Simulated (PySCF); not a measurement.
**C5H11N (SMILES CN(C)C1CC1): density, localisation and related maps**

Input

```
{"job": {"kind": "nmr", "xc": "PBE0", "basis": "pcSseg-1", "pop": false}, "charge": 0, "multiplicity": 1}
C     -0.742900    -1.467500    -0.814700
N     -0.557100    -0.099800    -0.408200
C     -1.678100     0.725900    -0.054900
C      0.555400    -0.201400     0.594000
C      1.291700     1.107000     0.587900
C      1.922600    -0.005200    -0.093600
H     -0.925300    -2.007700     0.163900
H      0.190600    -1.809700    -1.242900
H     -1.596400    -1.515000    -1.530200
H     -2.361900     0.671900    -0.963900
H     -1.438700     1.841800    -0.079500
H     -2.054000     0.593900     0.970600
H      0.437700    -0.918300     1.423600
H      1.712600     1.480600     1.543300
H      0.844100     1.822600    -0.109800
H      2.010700     0.064100    -1.222100
H      2.726300    -0.603000     0.232600
```

Run with:

```sh
OMP_NUM_THREADS=1 python probes_run.py task.json out
```

Geometry: GFN2-xTB, MD frame at 250 fs, 400 K.

These are results of PySCF, PBE0/pcSseg-1, SCF density, gas phase, non-relativistic, not measurements.

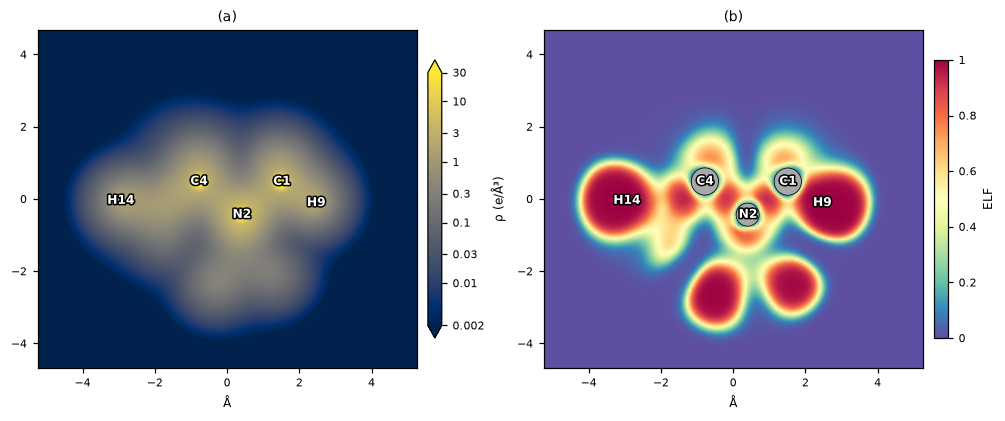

Figure 1. (a) electron density; (b) electron localisation function on the plane of atoms N2, C1 and H9. Grey discs cover the atomic cores in the ELF map.

**Read the bonding off the picture.**

The plane passes through C, N and H nuclei.
C–N (1.44 Å): the density is about 2 e/Å³ at the midpoint; the ELF peaks at about 0.95 between the atoms, as expected for a covalent bond.
C–N (1.50 Å): ρ is about 1.8 e/Å³ halfway; the ELF peaks at about 0.90 between the atoms: a shared electron pair.

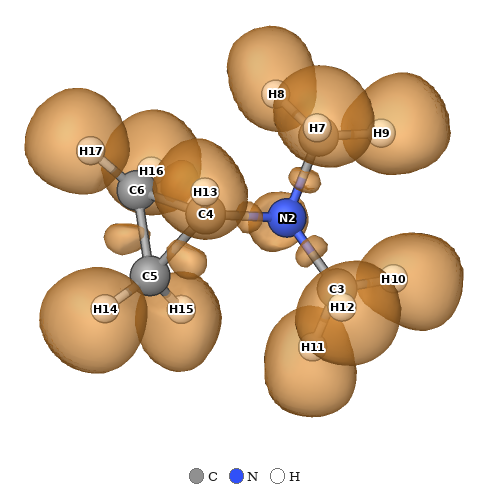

Figure 2. Isosurface of the electron localisation function at 0.85 (orange), seen across its widest extent. Core shells and regions of very low density are left out.

**What do the ELF domains correspond to?**

The ELF exceeds this value in three regions between bonded C–C atoms (shared pairs), three regions between bonded C–N atoms (shared pairs), eleven regions around hydrogen nuclei and one lobe on N, pointing away from the bonds (lone pairs). Profiles from the grid: C–C (1.45 Å): the ELF peaks at about 0.90 between the atoms (a covalent bond).

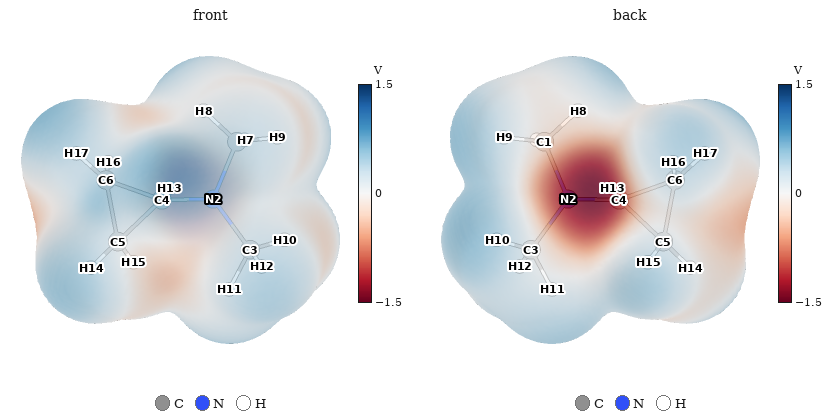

Figure 3. The molecular electrostatic potential painted on the density surface at 0.002 e/bohr³, seen from the front and from behind; red is negative and blue positive.

**Which sites attract a positive test charge, and which a negative one?**

A positive charge is drawn to the negative regions and a negative charge to the positive ones. The most negative region (about −1.4 V) lies over N2, the most positive (about +0.7 V) over H13. N2 is a likely acceptor of a hydrogen bond.

Cost: the PBE0/pcSseg-1 NMR shielding run behind this (17 atoms in its input) needed 18 s on one thread (processor not recorded).
